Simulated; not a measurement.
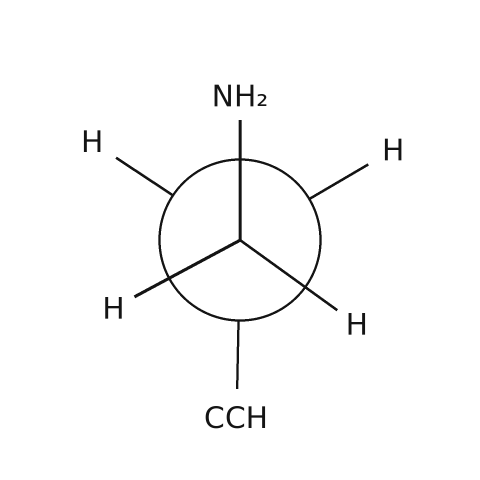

A Newman projection along the C–C bond, carbon in front; angles are drawn as computed, but eclipsed bonds slightly apart. The computed structure is the end point of a PBE0-D4/def2-TZVP optimisation. No frequency run is at hand to confirm it as a minimum.

Which molecule is it?

C4H7N, C#CCCN

What is the torsion angle from the front NH2 to the back CCH? The sign is positive where the front bond must turn clockwise to cover the back bond.

−179°, antiperiplanar (anti). The conformation about this bond is staggered.

Run time: the PBE0-D4/def2-TZVP relaxation behind this (12 atoms in its input) needed 28 s of wall time on 4 threads of Arm Neoverse N1. The host was shared, and the program was a development build.
